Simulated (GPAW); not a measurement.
# Quasiparticle gap of RuBr2 (1T monolayer) in GPAW, part 2 of 2

Aim: the G0W0 gap of RuBr2 (1T monolayer) on LDA, step by step.

GPAW 26.7.0; LDA and many-body steps on it, plane waves. Known limits of the many-body steps: not at the basis limit; no spin polarisation; d states lean on the start; no spin-orbit coupling.

So far. Step 4 (Bands along the symmetry lines): The gap is 1.043 eV, +0.019 eV from the run before at this level. Step 5 (Empty states on the mesh, 9×9×1 mesh, 281 bands): On this mesh the gap is 1.024 eV.

## 6. Screening and self-energy, 9×9×1 mesh, 126 bands, screening to 48 eV

Now the one-shot GW correction: screening in the RPA, then the self-energy of the levels asked for.

This step: G0W0 on LDA, plane waves, PAW.

Contents of run.py:

```python
import json
import numpy as np
from gpaw.mpi import world
from gpaw.response.g0w0 import G0W0

gw = G0W0('full.gpw',
    filename='gw',
    kpts=[0, 3],
    bands=(13, 17),
    ecut=48,
    nbands=126,
    truncation='2D',
    integrate_gamma='sphere',
    q0_correction=True,
    frequencies={'type': 'nonlinear', 'domega0': 0.15, 'omega2': 15.0},
    eta=0.1,
    nblocksmax=True)
gw.calculate()
res = {mode: {k: v for k, v in r.items() if k != 'sigma_eskwn'}
       for mode, r in gw.all_results.items()}

if world.rank == 0:
    with open('result.json', 'w') as f:
        json.dump(res, f, default=lambda x: x.tolist())
```

On the command line:

```console
$ mpirun -n 8 gpaw python run.py
```

Numbers of over 12 decimals in the logs are rounded to 6 here.

The log of the run:

```text
Using integrator: PointIntegrator
NonLinearFrequencyDescriptor(from 0.000 to 118.739 eV, 186 points)
Nonperiodic BCs:  [False False  True]
Using integrator: PointIntegrator
NonLinearFrequencyDescriptor(from 0.000 to 118.739 eV, 186 points)
Nonperiodic BCs:  [False False  True]
Applying analytical 2D correction to W:
    Evaluating Gamma point contribution to W on a 17x17x1 grid
  ___  _ _ _
 |   || | | |
 | | || | | |
 |__ ||_____|
 |___|

BZ k-points: Symmetries present (total): 12

  [... matrices ...]
81 k-points: 9 x 9 x 1 Monkhorst-Pack grid
12 k-points in the irreducible part of the Brillouin zone
       k-points in crystal coordinates                weights
   0:     0.00000000    0.00000000    0.00000000          1/81
   1:     0.11111111    0.00000000    0.00000000          6/81
   2:     0.22222222   -0.11111111    0.00000000          6/81
   3:     0.22222222    0.00000000    0.00000000          6/81
   4:     0.33333333   -0.11111111    0.00000000         12/81
   5:     0.33333333    0.00000000    0.00000000          6/81
   6:     0.33333333    0.33333333    0.00000000          2/81
   7:     0.44444444   -0.22222222    0.00000000          6/81
   8:     0.44444444   -0.11111111    0.00000000         12/81
   9:     0.44444444    0.00000000    0.00000000          6/81
          ...
  11:     0.44444444    0.44444444    0.00000000          6/81

Distributing spins, k-points and bands (1 x 2 x 4) over 1 process
Number of blocks: 8

Quasi particle states:
k-points (IBZ indices): [0, 3]
Band range: (13, 17)
  [... matrices ...]
Computational parameters:
Plane wave cut-off: 48 eV
Number of bands: 126
Coulomb cutoff: 2D
Broadening: 0.1 eV

fxc modes: GW
Kernel: RPA
Using full-frequency real axis integration
Summing all q:

Calculating screened Coulomb potential
2D Coulomb truncation
NonLinearFrequencyDescriptor(from 0.000 to 118.739 eV, 186 points)
Removing empty qpoint cache files...

Calculating chi0 body with:
    Ground state adapter containing:
    Number of spins: 1
    Number of kpoints: 81
    Number of irreducible kpoints: 12
    Number of completely occupied states: 15
    Number of partially occupied states: 15
    Occupied states memory: 6.40869140625 M / cpu

    Linear response parametrization:
    q_c: [0.0, 0.0, 0.0]
    Number of frequency points: 186
    Planewave cutoff: 48.0
    Number of bands: 126
    Number of planewaves: 125
    Broadening (eta): 0.1
    comm.size: 8
    kncomm.size: 1
    blockcomm.size: 8

    Memory estimate of potentially large arrays:
        chi0_wGG: 5.543232 M / cpu
Integrating chi0 body.

Symmetries of q_c:
    Direct symmetries (Uq -> q): 12
    Indirect symmetries (TUq -> q): 0
In total 12 allowed symmetries.

  [... matrices ...]
12 groups of equivalent kpoints. 85.185185% reduction.

Integral kind: spectral function
Integrating chi0 head and wings.

Symmetries of q_c:
    Direct symmetries (Uq -> q): 12
    Indirect symmetries (TUq -> q): 0
In total 12 allowed symmetries.

  [... matrices ...]
12 groups of equivalent kpoints. 85.185185% reduction.

Integral kind: spectral function wings

Calculating chi0 body with:
    Ground state adapter containing:
    Number of spins: 1
    Number of kpoints: 81
    Number of irreducible kpoints: 12
    Number of completely occupied states: 15
    Number of partially occupied states: 15
[... the further q-points ...]

Results:
f:      Occupation numbers
eps:     KS-eigenvalues [eV]
vxc:     KS vxc [eV]
exx:     Exact exchange [eV]
sigma:   Self-energies [eV]
dsigma:  Self-energy derivatives
Z:       Renormalization factors
qp:      QP-energies [eV]

k-point 0 (0): (0.000, 0.000, 0.000)                GW
band       f     eps     vxc     exx   sigma  dsigma       Z      qp
                                                                   GW
  13   1.000  -1.880 -22.181 -25.775   4.338  -0.670   0.599  -1.435
  14   1.000  -0.766 -21.840 -25.463   4.069  -0.505   0.664  -0.470
  15   0.000   1.522 -22.706 -17.470  -2.882  -0.542   0.649   3.048
  16   0.000   1.522 -22.706 -17.471  -2.881  -0.542   0.649   3.048

k-point 1 (3): (0.222, 0.000, 0.000)                GW
band       f     eps     vxc     exx   sigma  dsigma       Z      qp
                                                                   GW
  13   1.000  -1.095 -22.667 -26.304   4.204  -0.512   0.661  -0.721
  14   1.000  -0.526 -22.796 -26.376   4.087  -0.471   0.680  -0.181
  15   0.000   0.497 -20.920 -15.810  -2.802  -0.400   0.714   2.145
  16   0.000   1.198 -22.395 -16.880  -3.097  -0.484   0.674   2.827
```

Run time: 1.8 min. Hardware: 8 MPI ranks of Arm Neoverse V2, shared host; peak memory 3.4 GiB.

Numbers from this step:

* G0W0 gap on the points computed: 2.326 eV
* least direct G0W0 gap on the computed points: 2.326 eV
* Z at the valence top: 0.6799
* Z at the conduction bottom: 0.7143
* starting gap on the mesh: 1.024 eV
* k of the valence top: 0.2222, 0, 0
* k of the conduction bottom: 0.2222, 0, 0

The gap on the mesh goes from 1.02 eV to 2.33 eV, a correction of +1.30 eV.

Limits: finite bands, cutoff and mesh; no spin polarisation; d states lean on the start; no spin-orbit coupling. v1 is the top filled band, c1 the lowest empty one. The levels before and after the correction (eV, zero at the valence-band top of each column):

|  | conduction bottom | valence top |
| --- | --- | --- |
| Kohn-Sham | 1.02 | 0.00 |
| G0W0 | 2.33 | 0.00 |

|  | level | energy (eV) |
| --- | --- | --- |
| Kohn-Sham | (0.222 0 0) v2 | -0.569 |
| Kohn-Sham | (0.222 0 0) v1 | 0.000 |
| Kohn-Sham | (0.222 0 0) c1 | 1.024 |
| Kohn-Sham | (0.222 0 0) c2 | 1.724 |
| G0W0 | (0.222 0 0) v2 | -0.540 |
| G0W0 | (0.222 0 0) v1 | 0.000 |
| G0W0 | (0.222 0 0) c1 | 2.326 |
| G0W0 | (0.222 0 0) c2 | 3.008 |

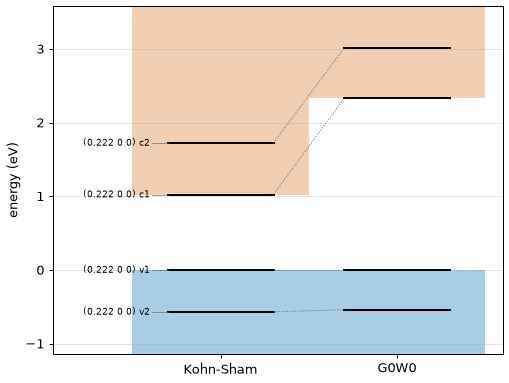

Levels before and after the correction. Shaded: valence and conduction bands.

## 7. Where the time went

Times are wall times on 8 MPI ranks of Arm Neoverse V2, shared host, good to a factor of about two.

| step | time | share | memory (GiB) |
| --- | --- | --- | --- |
| relaxation | 36 s | 13 % | 1.6 |
| ground state | 6.1 s | 2 % | 1.3 |
| bands along the symmetry lines | 8.6 s | 3 % | 1.4 |
| empty states on the mesh | 2.1 min | 45 % | 7.9 |
| screening and self-energy | 1.8 min | 37 % | 3.4 |

## 8. Results

```json
{"LDA gap": "1.02 eV, direct", "G0W0 gap on the mesh": "2.33 eV", "GW settings": "9×9×1 mesh, 126 bands, screening to 48 eV, full frequency, Hilbert transform", "known limits": "not at the basis limit; no spin polarisation; d states lean on the start; no spin-orbit coupling"}
```

In words: G0W0 moves the gap on the mesh from 1.02 eV to 2.33 eV (+1.30 eV), with Z of 0.68 and 0.71 at the edges. Only 2 of the mesh's irreducible points were corrected, so a valley elsewhere could overtake. Bands and cutoff are finite, so the gap is not at the basis limit. The miss can reach some tenths of an eV and take either sign; the mesh is an error of its own. These stock PAW sets were not made for GW; the filled d or f shell of Br lies in the frozen core, which bears on start and correction. In the G0W0 run levels were corrected at 2 k points alone, so a gap called «on the mesh» is the least over those, and an edge elsewhere would be missed. The runs have no spin polarisation. For a closed low-spin shell that is the natural state; where a d or f shell is open it is a constraint, and the gap is then not the crystal's own. With d states at the gap, one-shot GW leans hard on its start. The many-body steps are scalar-relativistic: spin-orbit coupling is not in them.

[Paths, hosts, dates, memory and timing lines, banners, echoed tables and standing remarks are left out of the program output.]

[Logs are printed without paths, hosts, clocks, repeated set-up lines and the standing remarks that a program may print on its own settings, such as how far it seeks lower states.]

[Runs of the session that timed out or met a known fault of the program may be left out.]

[Hosts, paths, dates, database ids (printed as entryN), source tags and the programs' standing remarks are cut or masked in the printed files.]
